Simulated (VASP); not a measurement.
**Geometry relaxation of CaF (part 2 of 2)**

CaF (2 atoms in the cell); Kohn-Sham DFT of a periodic cell, PBE, VASP PAW PBE potentials, recommended, no spin polarisation (VASP 6.6.1); cutoff 520 eV, 8×8×1 k-mesh, Gaussian smearing of 0.05 eV. 

Geometry of the input (Å; fractional positions):
```
3.7250  -0.0000  0.0000
-1.8625  3.2259  0.0000
0.0000  0.0000  25.5277
Ca 0.6667  0.3333  0.3108
F  0.0000  0.0000  0.2768
```

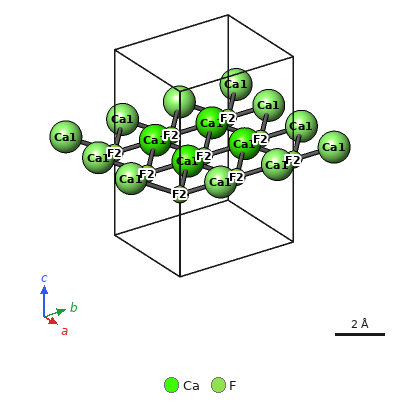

Fig. 1: The geometry at step 2 of the log (ball-and-stick view of the 2 × 2 repeat of the cell, with the vacuum cut short, seen slightly off an axis; neighbours outside the cell are drawn fainter; atoms are numbered from 1 in the order of the input).

Parts of OUTCAR, continued
```
 Gauss-broadening in eV      SIGMA  =   0.05
  energy-cutoff  :      520.00
  volume of cell :      306.75
 maximum number of plane-waves:      8291
   NGX = 13   NGY = 13   NGZ = 95

 dipolmoment           0.000000      0.000000     -0.012660 electrons x Angstroem

--------------------------------------- Ionic step        1  -------------------------------------------

 number of electron      17.0000005 magnetization

 Free energy of the ion-electron system (eV)
  ---------------------------------------------------
  ext. energy  EPLUGINS =         0.00000000
  ---------------------------------------------------
  free energy    TOTEN  =        -8.63500997 eV

  energy without entropy =       -8.63335367  energy(sigma->0) =       -8.63418182

------------------------ aborting loop because EDIFF is reached ----------------------------------------

  FORCE on cell =-STRESS in cart. coord.  units (eV):
  Direction    XX          YY          ZZ          XY          YZ          ZX
  --------------------------------------------------------------------------------------
  -------------------------------------------------------------------------------------
  Total        0.0471010      0.0470274     -0.0181031     -0.0000637      0.0000147     -0.0000255
  in kB        0.2460101      0.2456257     -0.0945533     -0.0003327      0.0000769     -0.0001331
  external PRESSURE =       0.1323608 kB  Pullay stress =       0.0000000 kB

 VOLUME and BASIS-vectors are now :
 -----------------------------------------------------------------------------
  energy-cutoff  :      520.00
  volume of cell :      306.75
      direct lattice vectors                 reciprocal lattice vectors
     3.724970000  0.000000000  0.000000000     0.268458538  0.154994128  0.000000000
    -1.862480000  3.225920000  0.000000000     0.000000000  0.309989088  0.000000000
     0.000000000  0.000000000 25.527660000     0.000000000  0.000000000  0.039173195

 POSITION                                       TOTAL-FORCE (eV/Angst)
 -----------------------------------------------------------------------------------
      1.86251      1.07530      7.93298        -0.000028      0.000016      0.032890
      0.00000      0.00000      7.06708         0.000028     -0.000016     -0.032890
 -----------------------------------------------------------------------------------
    total drift:                                0.000010      0.000024      0.001667

  FREE ENERGIE OF THE ION-ELECTRON SYSTEM (eV)
  ---------------------------------------------------
  free  energy   TOTEN  =        -8.6350099653 eV

  energy  without entropy=       -8.6333536712  energy(sigma->0) =       -8.63418182

--------------------------------------- Ionic step        2  -------------------------------------------

 number of electron      17.0000004 magnetization

------------------------ aborting loop because EDIFF is reached ----------------------------------------

  FORCE on cell =-STRESS in cart. coord.  units (eV):
  Direction    XX          YY          ZZ          XY          YZ          ZX
  --------------------------------------------------------------------------------------
  -------------------------------------------------------------------------------------
  Total        0.0404966      0.0404254     -0.0219038     -0.0000616      0.0000130     -0.0000225
  in kB        0.2115151      0.2111435     -0.1144043     -0.0003216      0.0000679     -0.0001176
  external PRESSURE =       0.1027514 kB  Pullay stress =       0.0000000 kB

 VOLUME and BASIS-vectors are now :
 -----------------------------------------------------------------------------
  energy-cutoff  :      520.00
  volume of cell :      306.75
      direct lattice vectors                 reciprocal lattice vectors
     3.724970000  0.000000000  0.000000000     0.268458538  0.154994128  0.000000000
    -1.862480000  3.225920000  0.000000000     0.000000000  0.309989088  0.000000000
     0.000000000  0.000000000 25.527660000     0.000000000  0.000000000  0.039173195

 POSITION                                       TOTAL-FORCE (eV/Angst)
 -----------------------------------------------------------------------------------
      1.86251      1.07530      7.93298        -0.000026      0.000015      0.028232
     -1.86248      3.22592      7.06549         0.000026     -0.000015     -0.028232
 -----------------------------------------------------------------------------------
    total drift:                                0.000008      0.000025      0.002541

  FREE ENERGIE OF THE ION-ELECTRON SYSTEM (eV)
  ---------------------------------------------------
  free  energy   TOTEN  =        -8.6350572091 eV

  energy  without entropy=       -8.6334009151  energy(sigma->0) =       -8.63422906

--------------------------------------- Ionic step        3  -------------------------------------------

 number of electron      17.0000002 magnetization

------------------------ aborting loop because EDIFF is reached ----------------------------------------

  FORCE on cell =-STRESS in cart. coord.  units (eV):
  Direction    XX          YY          ZZ          XY          YZ          ZX
  --------------------------------------------------------------------------------------
  -------------------------------------------------------------------------------------
  Total        0.0166357      0.0165722     -0.0325322     -0.0000550      0.0000109     -0.0000189
  in kB        0.0868890      0.0865572     -0.1699169     -0.0002873      0.0000569     -0.0000985
  external PRESSURE =       0.0011764 kB  Pullay stress =       0.0000000 kB

 VOLUME and BASIS-vectors are now :
 -----------------------------------------------------------------------------
  energy-cutoff  :      520.00
  volume of cell :      306.75
      direct lattice vectors                 reciprocal lattice vectors
     3.724970000  0.000000000  0.000000000     0.268458538  0.154994128  0.000000000
    -1.862480000  3.225920000  0.000000000     0.000000000  0.309989088  0.000000000
     0.000000000  0.000000000 25.527660000     0.000000000  0.000000000  0.039173195

 POSITION                                       TOTAL-FORCE (eV/Angst)
 -----------------------------------------------------------------------------------
      1.86251      1.07530      7.93298        -0.000019      0.000011      0.016110
     -1.86247      3.22592      7.06073         0.000019     -0.000011     -0.016110
 -----------------------------------------------------------------------------------
    total drift:                                0.000008      0.000025      0.001676

  FREE ENERGIE OF THE ION-ELECTRON SYSTEM (eV)
  ---------------------------------------------------
  free  energy   TOTEN  =        -8.6351597402 eV

  energy  without entropy=       -8.6335034462  energy(sigma->0) =       -8.63433159

--------------------------------------- Ionic step        4  -------------------------------------------

 number of electron      16.9999998 magnetization

 dipolmoment           0.000000      0.000000      0.097478 electrons x Angstroem

 Free energy of the ion-electron system (eV)
  ---------------------------------------------------
  ext. energy  EPLUGINS =         0.00000000
  ---------------------------------------------------
  free energy    TOTEN  =        -8.63518456 eV

  energy without entropy =       -8.63352826  energy(sigma->0) =       -8.63435641

 E-fermi :  -2.0452     XC(G=0):  -1.7731     alpha+bet : -1.1930

 val. band max:       -2.2461652929   @ k =   0.2500   0.1250   0.0000
 cond. band min:      -2.0110099166   @ k =  -0.3750   0.3750   0.0000
 fundamental gap:      0.2351553763
 Fermi energy:        -2.0452109153

 k-point     1 :       0.0000    0.0000    0.0000
  band No.  band energies     occupation
      1     -44.9770      2.00000
      2     -27.8843      2.00000
      3     -25.8688      2.00000
      4     -25.8688      2.00000
      5     -25.8046      2.00000
      6      -9.4665      2.00000
      7      -9.4665      2.00000
      8      -9.3378      2.00000
      9      -3.6661      2.00000
     10      -1.0201      0.00000
     11      -0.4259      0.00000
     12       0.4233      0.00000

 k-point     2 :       0.1250    0.0000    0.0000
  band No.  band energies     occupation
      1     -44.9735      2.00000
      2     -27.9218      2.00000
      3     -25.9383      2.00000
      4     -25.8765      2.00000
      5     -25.7123      2.00000
      6      -9.5170      2.00000
      7      -9.4474      2.00000
      8      -9.2960      2.00000
      9      -3.3998      2.00000
     10      -0.8910      0.00000
     11      -0.4503      0.00000
     12       0.2976      0.00000

 k-point     3 :      -0.1250    0.1250    0.0000
  band No.  band energies     occupation
      1     -44.9735      2.00000
      2     -27.9218      2.00000
      3     -25.9383      2.00000
      4     -25.8765      2.00000
      5     -25.7123      2.00000
      6      -9.5170      2.00000
      7      -9.4474      2.00000
      8      -9.2960      2.00000
      9      -3.3998      2.00000
     10      -0.8910      0.00000
     11      -0.4503      0.00000
     12       0.2976      0.00000

 k-point     4 :       0.2500    0.0000    0.0000
  band No.  band energies     occupation
      1     -44.9650      2.00000
      2     -28.0105      2.00000
      3     -25.9831      2.00000
      4     -25.8951      2.00000
      5     -25.6147      2.00000
      6      -9.6117      2.00000
      7      -9.4027      2.00000
      8      -9.2007      2.00000
      9      -2.7339      2.00000
     10      -0.8419      0.00000
     11      -0.3769      0.00000
     12       0.4684      0.00000

 k-point     5 :      -0.2500    0.2500    0.0000
  band No.  band energies     occupation
      1     -44.9650      2.00000
      2     -28.0105      2.00000
      3     -25.9831      2.00000
      4     -25.8951      2.00000
      5     -25.6147      2.00000
      6      -9.6117      2.00000
      7      -9.4027      2.00000
      8      -9.2007      2.00000
      9      -2.7339      2.00000
     10      -0.8419      0.00000
     11      -0.3769      0.00000
     12       0.4685      0.00000

 [... the levels of 15 k-points are left out ...]

 k-point    21 :       0.3750    0.3750    0.0000
  band No.  band energies     occupation
      1     -44.9505      2.00000
      2     -28.1471      2.00000
      3     -25.9974      2.00000
      4     -25.9775      2.00000
      5     -25.4765      2.00000
      6      -9.5705      2.00000
      7      -9.4355      2.00000
      8      -9.0693      2.00000
      9      -1.7356      0.00000
     10      -0.7266      0.00000
     11      -0.0218      0.00000
     12       0.1680      0.00000

------------------------ aborting loop because EDIFF is reached ----------------------------------------

 vacuum level on the upper side and lower side of the slab       (xc-potential included)         0.698        -0.793

  FORCE on cell =-STRESS in cart. coord.  units (eV):
  Direction    XX          YY          ZZ          XY          YZ          ZX
  --------------------------------------------------------------------------------------
  -------------------------------------------------------------------------------------
  Total       -0.0286961     -0.0287452     -0.0551070     -0.0000426      0.0000053     -0.0000092
  in kB       -0.1498807     -0.1501373     -0.2878262     -0.0002224      0.0000277     -0.0000480
  external PRESSURE =      -0.1959481 kB  Pullay stress =       0.0000000 kB

 VOLUME and BASIS-vectors are now :
 -----------------------------------------------------------------------------
  energy-cutoff  :      520.00
  volume of cell :      306.75
      direct lattice vectors                 reciprocal lattice vectors
     3.724970000  0.000000000  0.000000000     0.268458538  0.154994128  0.000000000
    -1.862480000  3.225920000  0.000000000     0.000000000  0.309989088  0.000000000
     0.000000000  0.000000000 25.527660000     0.000000000  0.000000000  0.039173195

 POSITION                                       TOTAL-FORCE (eV/Angst)
 -----------------------------------------------------------------------------------
      1.86251      1.07530      7.93298        -0.000008      0.000004     -0.009287
     -1.86247      3.22591      7.05121         0.000008     -0.000004      0.009287
 -----------------------------------------------------------------------------------
    total drift:                                0.000006      0.000026      0.000917

  FREE ENERGIE OF THE ION-ELECTRON SYSTEM (eV)
  ---------------------------------------------------
  free  energy   TOTEN  =        -8.6351845553 eV

  energy  without entropy=       -8.6335282613  energy(sigma->0) =       -8.63435641

 reached required accuracy - stopping structural energy minimisation

 vacuum level on the upper side and lower side of the slab         1.712         0.220
```

CONTCAR
```
CaF
   1.00000000000000
     3.7249699999999999    0.0000000000000000    0.0000000000000000
    -1.8624799999999999    3.2259199999999999    0.0000000000000000
     0.0000000000000000    0.0000000000000000   25.5276600000000009
  Ca              F
     1     1
Selective dynamics
Direct
     0.6666700000000034    0.3333299999999966    0.3107600000000019   F   F   F
     0.0000023947684778    0.9999976052315221    0.2762184476325768   T   T   T

  0.00000000E+00  0.00000000E+00  0.00000000E+00
  0.00000000E+00  0.00000000E+00  0.00000000E+00
```

Trajectory as extended XYZ (Å, eV, eV/Å), 4 frames, from step=0 to step=3
```
2
Lattice="3.7250 0.0000 0.0000 -1.8625 3.2259 0.0000 0.0000 0.0000 25.5277" Properties=species:S:1:pos:R:3:forces:R:3 step=0 energy=-8.63501
Ca    1.8625    1.0753    7.9330    0.0000   0.0000   0.0329
F     0.0000    0.0000    7.0671    0.0000   0.0000  -0.0329
2
Lattice="3.7250 0.0000 0.0000 -1.8625 3.2259 0.0000 0.0000 0.0000 25.5277" Properties=species:S:1:pos:R:3:forces:R:3 step=1 energy=-8.63506
Ca    1.8625    1.0753    7.9330    0.0000   0.0000   0.0282
F    -1.8625    3.2259    7.0655    0.0000   0.0000  -0.0282
2
Lattice="3.7250 0.0000 0.0000 -1.8625 3.2259 0.0000 0.0000 0.0000 25.5277" Properties=species:S:1:pos:R:3:forces:R:3 step=2 energy=-8.63516
Ca    1.8625    1.0753    7.9330    0.0000   0.0000   0.0161
F    -1.8625    3.2259    7.0607    0.0000   0.0000  -0.0161
2
Lattice="3.7250 0.0000 0.0000 -1.8625 3.2259 0.0000 0.0000 0.0000 25.5277" Properties=species:S:1:pos:R:3:forces:R:3 step=3 energy=-8.63518
Ca    1.8625    1.0753    7.9330    0.0000   0.0000  -0.0093
F    -1.8625    3.2259    7.0512    0.0000   0.0000   0.0093
```

Results in brief

| quantity | value |
| --- | --- |
| outcome | converged |
| electrons treated | 17 |
| free energy | −8.6352 eV |
| Fermi energy | −2.045 eV |
| gap on the k-point mesh | none (metallic) |
| final volume | 306.75 Å³ |
| largest force (length of the vector) at the end, held atoms and coordinates included | 0.009 eV/Å |

Remarks

The cell holds an odd number of electrons but the run has no spin polarisation.

Hardware: one MPI rank of Intel Xeon Platinum 8559C (Emerald Rapids).
